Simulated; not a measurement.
# The O2 molecule: HSE06 after PBE

Aim: see what exact exchange does to the levels and moments, and what it costs. The geometry was relaxed under PBE beforehand and is kept. PBE is run first for comparison.

Program: an electronic-structure code. Level of theory: DFT, plane waves (420 eV) with PBE-made PAW files, scalar-relativistic; functionals as named at each step. These are calculated values, not measurements.

## 1. The system in its box

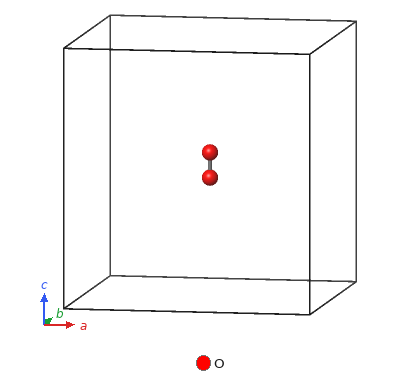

The box with its molecule (oxygen red).

A box of 12.0 × 12.3 × 12.6 Å, with unequal sides, keeps the periodic images far apart.

As a file:

```
O
1.0
    12.00000    0.00000    0.00000
     0.00000   12.30000    0.00000
     0.00000    0.00000   12.60000
O
2
Direct
  0.50000 0.50000 0.45166
  0.50000 0.50000 0.54834
```

The atoms start with moments of +0.56 ×2 μB.

## 2. PBE single point

The run with PBE.

File input.yaml:

```yaml
crystal:
  lattice:
    - [12.0, 0.0, 0.0]
    - [0.0, 12.3, 0.0]
    - [0.0, 0.0, 12.6]
  atoms:
    - { symbol: O, position: [0.5, 0.5, 0.4516600531], spin: 0.557 }
    - { symbol: O, position: [0.5, 0.5, 0.5483399469], spin: 0.557 }
hamiltonian:
  xc: pbe
  pseudopotentials:
    kind: paw
    paw:
      O: "pseudopotentials/O.paw"
basis:
  ecutwfc: 420
  fft_grid_basis: typed
kpoints:
  mp_grid: { grid: [1, 1, 1], shift: [0, 0, 0] }
magnetization:
  spin_polarized: true
scf:
  occupations: { method: fermi_dirac, width: 0.01 }
```

The log of the run (excerpt; [...] marks lines left out):

```text
Warning: RAYON_NUM_THREADS=4 ignored (pool sized by the plan → 4); use --threads N
[...]
Pseudopotentials: kind: paw
Pseudopotential: O, paw, valence charge 6, recommended cutoff 420 eV (normal), <dir>
Functional definition: PBE
[...]
Crystal: 2 atoms, lattice volume = 1859.760 Å³
Basis set: ecut = 420 eV, 36331 PW (Γ)
Bands: 11, of which v1, the nominal top of the filled ones, is band 6 counted from 1 (5 counted from 0)
Symmetry: 8 space group operations
Space group: Pmmm (ITA 47), of the structure as read, at distance tolerance 1.2e-4 Å
Magnetic group: BNS 47.249 (UNI 347), of the structure as read, at distance tolerance 1.2e-4 Å
k-points: 1
[...]
Starting moments: Σ|m| = 1.114 μB on 2 of 2 sites
[...]
SCF iter   1: F=—  HF=-1129.627842 eV  |F-HF|=—  |Δ(HF+E_count)|=         —  Δρ=1.10e-2 (↑1.10e-2 ↓6.31e-3)  dr2=5.77e-1  dr2_m=1.01e0  M=2.000 μB ∫|m|=2.012 μB  β_m=1.00  ethr=3.10e-3  ⟨swp⟩=7.5  Hψ=179  notcnv=0
[...]
spin=Collinear: Resta preconditioning applied to the charge; magnetization (m = ρ↑ − ρ↓) channel mixes plain (no charge-response kernel on spin).
[...]
spin-set hold released at iteration 5 (site moments contracting): the magnetisation degrees of freedom join the quasi-Newton model from the next iteration; the mixer history was flushed
[...]
SCF iter  10: F=-1129.936885 eV  HF=-1129.936885 eV  |F-HF|=5.47e-9  |Δ(HF+E_count)|=   5.30e-9  Δρ=5.16e-7 (↑5.16e-7 ↓2.07e-7)  dr2=6.60e-9  dr2_m=4.24e-10  M=2.000 μB ∫|m|=2.050 μB  ethr=1.36e-10  ⟨swp⟩=1.0  Hψ=63  notcnv=0
[...]
iteration 10: the least curvature of the free energy that was read at this close is 0.734 (0.881 in the run's own bands): not negative
SCF converged after 10 iterations
an eigenvalue changed by more than its tolerance at an iteration that met the thresholds in force, so the SCF went on 1 time: the last check found none over its tolerance
Magnetization: 2.0000 μB (7.0000 up, 5.0000 down)
Absolute magnetization: 2.0508 μB (∫|ρ↑−ρ↓|, with the PAW one-centre terms)
Spin contamination: 0.0046 ħ² per cell (⟨S²⟩ above its minimum at these occupations)
Per-site moments (μB) at R_I (Å): [(0.5567664677151388, 0.5024937480255), (0.5567664677151387, 0.5024937480255)]
Free energy (F): -1129.936885 eV
[...]
E sigma→0 (E₀):  -1129.936885 eV
Fermi energy:    -5.647467 eV
[...]
--- Band table (eV) ---
  k-point 0 ↑: bands = ["-32.6237", "-20.5354", "-13.4308", "-13.3504", "-13.3502", "-6.7916", "-6.7913", "-0.2422", "0.5721", "0.6400", "0.7741"]
[...]
```

It took 5.2 s on 4 threads of an x86-64 CPU, shared host; peak memory 1.1 GiB.

## 3. HSE06 single point

The run with HSE06.

input.yaml, as its differences from that of step 2:

```diff
@@ -9,3 +9,3 @@
 hamiltonian:
-  xc: pbe
+  xc: hse06
   pseudopotentials:
```

The log of the run (excerpt; [...] marks lines left out):

```text
Warning: RAYON_NUM_THREADS=4 ignored (pool sized by the plan → 4); use --threads N
[...]
[... 2 set-up lines as earlier in the session ...]
Functional definition: HSE06
[...]
Crystal: 2 atoms, lattice volume = 1859.760 Å³
Basis set: ecut = 420 eV, 36331 PW (Γ)
Bands: 11, of which v1, the nominal top of the filled ones, is band 6 counted from 1 (5 counted from 0)
[... 2 set-up lines as earlier in the session ...]
Magnetic group: BNS 47.249 (UNI 347), of the structure as read, at distance tolerance 1.2e-4 Å
k-points: 1
[...]
Starting moments: Σ|m| = 1.114 μB on 2 of 2 sites
[...]
hybrid SCF converged: 2 outer / 7 inner (+7 warm-up), last move |dexx| = 1.07e-7 eV, tail = 1.65e-7 eV
Magnetization: 2.0000 μB (7.0000 up, 5.0000 down)
Absolute magnetization: 2.0849 μB (∫|ρ↑−ρ↓|, with the PAW one-centre terms)
Spin contamination: 0.0105 ħ² per cell (⟨S²⟩ above its minimum at these occupations)
Per-site moments (μB) at R_I (Å): [(0.5775574077960688, 0.5024937480255), (0.577557407796069, 0.5024937480255)]
Free energy (F): -1129.324627 eV
Frozen-core exchange: fock
[...]
E sigma→0 (E₀):  -1129.324627 eV
Fermi energy:    -5.959825 eV
[...]
--- Band table (eV) ---
  k-point 0 ↑: bands = ["-35.8501", "-23.3741", "-15.4482", "-15.4480", "-15.0494", "-8.5927", "-8.5925", "-0.1448"]
[...]
  guard bands above this table: 3 of the run's 11 bands. The solve was not asked for them (output.publish_guard_bands: true or output.eigenvalues: true publishes all)
```

It took 5.4 s on 4 threads of an x86-64 CPU, shared host; peak memory 1.2 GiB.

## 4. Side by side

| functional | gap between levels | Fermi energy (eV) | magnetic state | SCF cycles | exchange loops | CPU time |
| --- | --- | --- | --- | --- | --- | --- |
| PBE | 2.29 eV | -5.647 | total moment 2.00 μB | 10 | - | 18 s |
| HSE06 | 5.27 eV | -5.960 | total moment 2.00 μB | 14 | 2 | 16 s |

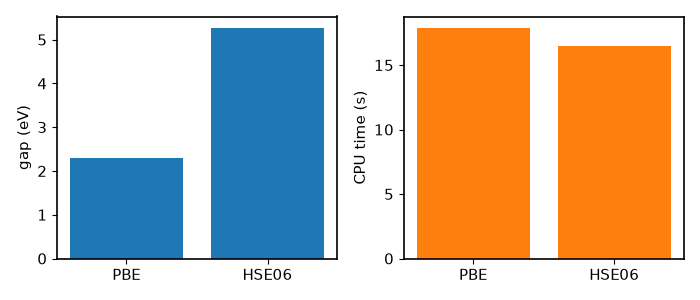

Gap and CPU time by functional.

## 5. Outcome

| quantity | value |
| --- | --- |
| PBE: gap | 2.29 eV |
| PBE: magnetic state | total moment 2.00 μB |
| HSE06: gap | 5.27 eV |
| HSE06: magnetic state | total moment 2.00 μB |
| HSE06: SCF cycles, exchange loops | 14, 2 |
| HSE06: CPU time over that of PBE | 0.92 |

What this shows: Exact exchange widens the gap from 2.29 eV (PBE) to 5.27 eV (HSE06). HSE06 and PBE took about the same CPU time here. The exchange operator of HSE06 was renewed in 2 outer loops. The total energies in the logs cannot be compared from one functional to another.
